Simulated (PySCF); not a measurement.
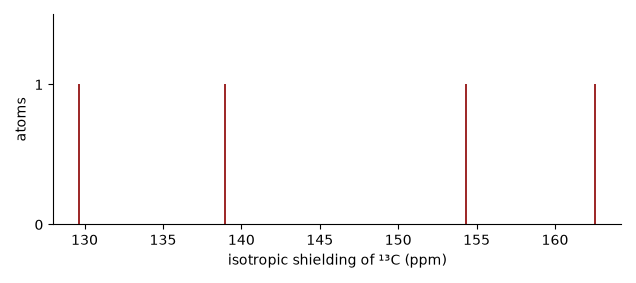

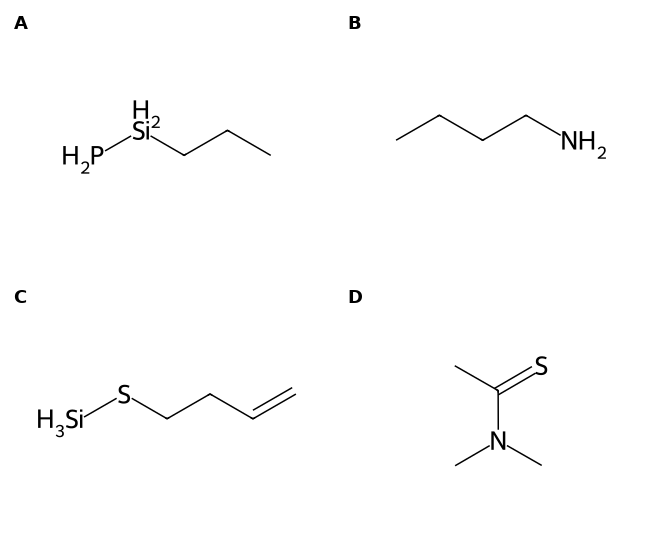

The sticks are computed shieldings of one of the molecules, for one fixed geometry (PBE0-D3(BJ)/def2-SVP) with near-equal lines merged to their mean. Low shielding means a high chemical shift. Method: GIAO BP86/pcSseg-1 NMR shielding, non-relativistic, gas phase (PySCF 2.14.0).

Question: Match the spectrum to a structure.

Answer: B, `CCCCN`. Its 4 C atoms give lines at 129.6, 138.9, 154.3, 162.6 ppm.

Time and hardware: 4 timed runs behind this (BP86/pcSseg-1 NMR shielding; inputs of 15 to 16 atoms) needed 21 to 30 s of wall time each, on one thread (processor not recorded).
